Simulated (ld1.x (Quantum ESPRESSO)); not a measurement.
**B: generating and testing a PAW potential**

Task: generate the file, and judge it by its errors in other configurations, its logarithmic derivatives, its ghosts and its cutoff.

The numbers are computed with ld1.x (Quantum ESPRESSO) 7.5 (PBE, scalar-relativistic, spin-unpolarised reference atom).

### Step 1. Starting point

Typed settings, in words:

```json
{"element": "boron (B, Z = 5)", "type": "PAW", "frozen core": "[He]", "valence charge": "3", "reference configuration": "2s2 2p1", "partial waves": "2s (bound): rcut 1.05, rcutus 1.45 bohr; 2s channel at 0.05 Ry: rcut 1.05, rcutus 1.45 bohr; 2p (bound): rcut 3.65, rcutus 4.35 bohr; 2p channel at 0.1 Ry: rcut 3.65, rcutus 4.35 bohr; 3d channel at 0.35 Ry: rcut 2.75, rcutus 3.40 bohr", "local potential": "all-electron potential smoothed inside 2.35 bohr (lloc = -1)", "core correction": "Bessel-smoothed model core inside 1.50 bohr", "augmentation charge": "BESSEL, radius 0.95 bohr"}
```

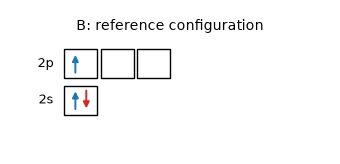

The outer shells as boxes. The arrows follow Hund's rule for the drawing; the calculation itself is spin-unpolarised.

### Step 2. The generation run

File B.in:

```
 &input
   title='B', zed=5., rel=1, dft='PBE', iswitch=3,
   config='[He] 2s2 2p1 3d-2',
   nld=3, rlderiv=4.70, eminld=-3.0, emaxld=5.0, deld=0.02
 /
 &inputp
   pseudotype=3, lpaw=.true., tm=.true., lloc=-1, rcloc=2.35,
   nlcc=.true., new_core_ps=.true., rcore=1.50,
   which_augfun='BESSEL', rmatch_augfun=0.95,
   file_pseudopw='B.UPF', file_wfcaegen='ae.wfc', file_wfcncgen='nc.wfc', file_beta='beta', file_chi='chi', file_wfcusgen='us.wfc'
 /
5
2S  1  0   2.00   0.00  1.05  1.45  0.0
2S  1  0   0.00   0.05  1.05  1.45  0.0
2P  2  1   1.00   0.00  3.65  4.35  0.0
2P  2  1   0.00   0.10  3.65  4.35  0.0
3D  3  2  -2.00   0.35  2.75  3.40  0.0
 &test
   configts(1)='2s2 2p1'
 /
```

The run is started by

```
ld1.x < B.in > B.out
```

Output in B.out (without the banner and most projector matrices):

```text
     Program LD1 v.7.5

     !!!!!!!!!!!!!!!!!!! WARNING !!!!!!!!!!!!!!!!!!!!!!!
     Message from routine ld1_readin:
     US requires at least two energies per channel 3D
     !!!!!!!!!!!!!!!!!!!!!!!!!!!!!!!!!!!!!!!!!!!!!!!!!!!
     --------------------------- All-electron run ----------------------------

     B
     scalar relativistic calculation

     atomic number is  5.00
     dft =PBE   lsd =0 sic =0 latt =0  beta=0.20 tr2=1.0E-14
     Exchange-correlation= PBE
                           (   1   4   3   4   0   0   0)
     mesh =1059 r(mesh) = 101.04461 a.u. xmin = -7.00 dx = 0.01250
     1 Ry =  13.60569312 eV, c = 137.03599908

     n l     nl                  e(Ry)          e(Ha)          e(eV)
     1 0     1S 1( 2.00)       -13.2731        -6.6366      -180.5900
     2 0     2S 1( 2.00)        -0.6941        -0.3470        -9.4431
     2 1     2P 1( 1.00)        -0.2651        -0.1326        -3.6070

     final scf error:  7.5E-15 reached in  32 iterations

     Etot =     -49.206684 Ry,     -24.603342 Ha,    -669.491037 eV

     Ekin =      49.037301 Ry,      24.518651 Ha,     667.186471 eV
     Encl =    -113.771076 Ry,     -56.885538 Ha,   -1547.934352 eV
     Eh   =      23.125741 Ry,      11.562870 Ha,     314.641731 eV
     Exc  =      -7.598649 Ry,      -3.799325 Ha,    -103.384887 eV

     normalization and overlap integrals

     s(1S/1S) =  1.000000  <r> =   0.3294  <r2> =    0.1474  r(max) =   0.2103
     s(2S/2S) =  1.000000  <r> =   1.9516  <r2> =    4.5978  r(max) =   1.5152
     s(2P/2P) =  1.000000  <r> =   2.3015  <r2> =    6.8902  r(max) =   1.5731

     ------------------------ End of All-electron run ------------------------

     --------------------- Generating PAW atomic setup --------------------

      Generating local potential from pseudized AE potential:
      Matching radius rcloc =   2.3500

      Local pseudo, rcloc= 2.376 Estimated cut-off energy=     4.31 Ry

      Computing core charge for nlcc:

       r > 1.52 : true rho core
      Core charge pseudized with two Bessel functions
      Integrated core pseudo-charge :   0.04
      Wfc-us  2S rcutus= 1.441  Estimated cut-off energy=    21.13 Ry
      Wfc-us  2S rcutus= 1.441  Estimated cut-off energy=    22.42 Ry
      Wfc-us  2P rcutus= 4.330  Estimated cut-off energy=     4.40 Ry
      Wfc-us  2P rcutus= 4.330  Estimated cut-off energy=     8.65 Ry
      Wfc-us  3D rcutus= 3.372  Estimated cut-off energy=     9.32 Ry

     Required augmentation: BESSEL   radius:    0.950000
     Suggested rho cutoff for augmentation: 109.06 Ry

     Estimated PAW energy =  -10.967327 Ryd

     The PAW screened D coefficients
     0.22610     0.22208     0.00000     0.00000     0.00000
     0.22208     0.21651     0.00000     0.00000     0.00000
     0.00000     0.00000    -0.24688    -0.03987     0.00000
     0.00000     0.00000    -0.03987    -0.45169     0.00000
     0.00000     0.00000     0.00000     0.00000    -0.00352

     The PAW descreened D coefficients (US)
     0.29788     0.26930     0.00000     0.00000     0.00000
     0.26930     0.24929     0.00000     0.00000     0.00000
     0.00000     0.00000     1.81231    -0.23967     0.00000
     0.00000     0.00000    -0.23967    -2.53150     0.00000
     0.00000     0.00000     0.00000     0.00000     0.00483

     ------------------- End of pseudopotential generation -------------------

     [... the all-electron block is printed once more ...]


     Computing logarithmic derivative in   4.69657
     Computing logarithmic derivative in   4.69657
     Computing the partial wave expansion
     R is outside the sphere for l=    0 j= 0.00
     R is outside the sphere for l=    0 j= 0.00
     R is outside the sphere for l=    1 j= 0.00
     R is outside the sphere for l=    1 j= 0.00
     R is outside the sphere for l=    2 j= 0.00

     ---------------------- Testing the pseudopotential ----------------------

     B
     scalar relativistic calculation

     atomic number is  5.00   valence charge is  3.00
     dft = SLA  PW   PBX  PBC   lsd =0 sic =0 latt =0  beta=0.20 tr2=1.0E-14
     mesh =1059 r(mesh) = 101.04461 xmin = -7.00 dx = 0.01250

     n l     nl             e AE (Ry)        e PS (Ry)    De AE-PS (Ry)
     1 0     2S   1( 2.00)       -0.69405       -0.69405        0.00000
     2 1     2P   1( 1.00)       -0.26511       -0.26511        0.00000

     eps = 5.1E-16  iter =  3

     Etot =     -49.206684 Ry,     -24.603342 Ha,    -669.491037 eV
     Etotps =   -10.967328 Ry,      -5.483664 Ha,    -149.218103 eV

     Ekin =       5.649066 Ry,       2.824533 Ha,      76.859452 eV
     Encl =     -13.016690 Ry,      -6.508345 Ha,    -177.101084 eV
     Ehrt =       3.998945 Ry,       1.999472 Ha,      54.408413 eV
     Ecxc =      -7.598649 Ry,      -3.799324 Ha,    -103.384884 eV
     (Ecc =      -0.016763 Ry,      -0.008381 Ha,      -0.228067 eV)

     ---------------------- End of pseudopotential test ----------------------
```

Wall time 0.56 s (1 thread of Neoverse-V2, shared host). This counts the later configuration tests of the new file too.

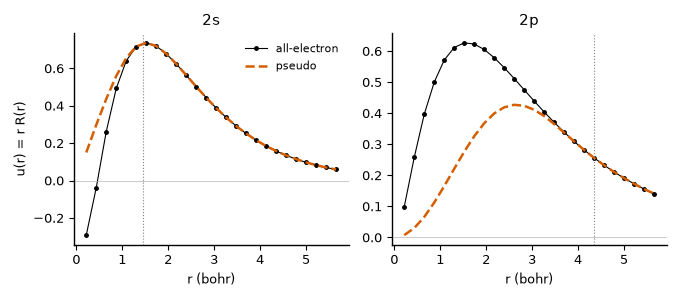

Bound waves of the atom and their pseudo partners (2s, 2p), with the matching radii dotted. The curves join 26 sampled radii.

### Step 3. Testing the new file in other configurations

File B.test.in:

```
 &input
   title='B', zed=5., rel=1, dft='PBE', iswitch=2,
   config='[He] 2s2 2p1 3d-2'
 /
 &test
   file_pseudo='B.UPF', nconf=8,
   configts(1)='2s2 2p1',
   configts(2)='2s2 2p0',
   configts(3)='2s1 2p0',
   configts(4)='2s2 2p0.5',
   configts(5)='2s2 2p1.3',
   configts(6)='2s0 2p3',
   configts(7)='2s1 2p1',
   configts(8)='2s1 2p2'
 /
```

The run is started by

```
ld1.x < B.test.in > B.test.out
```

B.test.out, the pseudopotential blocks:

```text
     ---------------------- Testing the pseudopotential ----------------------

     B
     scalar relativistic calculation

     atomic number is  5.00   valence charge is  3.00
     dft =SLA  PW   PBX  PBC   lsd =0 sic =0 latt =0  beta=0.20 tr2=1.0E-14
     mesh =1059 r(mesh) = 101.04461 xmin = -7.00 dx = 0.01250

     n l     nl             e AE (Ry)        e PS (Ry)    De AE-PS (Ry)
     1 0     2S   1( 2.00)       -0.69405       -0.69405        0.00000
     2 1     2P   1( 1.00)       -0.26511       -0.26511        0.00000

     eps = 5.2E-16  iter =  3

     Etot =     -49.206684 Ry,     -24.603342 Ha,    -669.491038 eV
     Etotps =   -10.967328 Ry,      -5.483664 Ha,    -149.218103 eV

     Ekin =       5.649066 Ry,       2.824533 Ha,      76.859452 eV
     Encl =     -13.016690 Ry,      -6.508345 Ha,    -177.101085 eV
     Ehrt =       3.998945 Ry,       1.999472 Ha,      54.408413 eV
     Ecxc =      -7.598649 Ry,      -3.799324 Ha,    -103.384884 eV
     (Ecc =      -0.016763 Ry,      -0.008381 Ha,      -0.228067 eV)

     ---------------------- End of pseudopotential test ----------------------
```

7 tests gave no usable energy difference (2s2 2p0; 2s1 2p0; 2s2 2p0.5; 2s2 2p1.3; others); the test run stopped with "negative rho".

### Step 4. Does it scatter like the atom?

Taken from the files of the generation run. The phase is arctan(r·u′/u) with u = r·R, unwrapped, with energies in Ry. A pole is an energy at which the radial function vanishes at the test radius. The pseudo phase is shifted by a multiple of π to meet the all-electron one at the reference energy. Levels narrower than the energy grid can be missing from the poles. Left out: p, where the overlap operator is not positive , so their phases aren't trusted. The last column is the largest difference on the grid between −1 and +1 Ry.

| channel | radius (bohr) | reference (Ry) | poles AE | poles PS | window around the reference with phases within 0.05 rad (Ry) | largest difference near zero (rad) |
| --- | --- | --- | --- | --- | --- | --- |
| s | 4.70 | -0.69 | -0.67, 1.02, 3.58 | -0.67, 1.02, 3.57 | the whole range | 0.000 |
| d | 4.70 | 0.35 | 0.92, 2.80 | 0.93, 2.90 | below 1.6 | 0.001 |

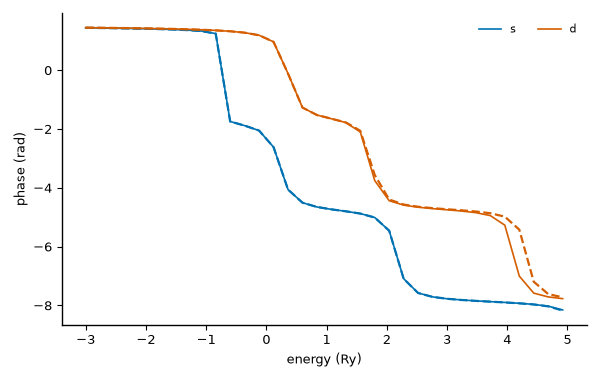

All-electron (solid) and pseudo (dashed) phases against energy.

### Step 5. Plane-wave convergence, by spherical Bessel functions

A separate test, outside the generator: the pseudo-atom's Hamiltonian at the reference potential is diagonalised in spherical Bessel functions j_l(qr) that vanish at 20 bohr, with q² up to the cutoff.

No cutoffs are read. The overlap operator is not positive in p (lowest eigenvalue -0.189), so the test is not defined there. The ghost test is not conclusive.

### Step 6. What came out

```
                                                quantity                        value
                                                 cutoffs               not determined
                                            bound ghosts               not determined
                                     configuration tests  no usable energy difference
largest phase difference near zero energy, channels read                    0.001 rad
         lowest eigenvalue of the overlap (Bessel basis)                   -0.189 (p)
```

The overlap operator is not positive definite in p, so a plane-wave run would break down once the basis is large enough. The test run broke off, so later configurations gave nothing; no test gave an energy difference. No cutoffs are read. Ghosts could not be judged. Near zero energy the phases of the channels with partial waves that could be evaluated agree within 0.001 rad. All of this concerns the isolated atom, not yet a solid.
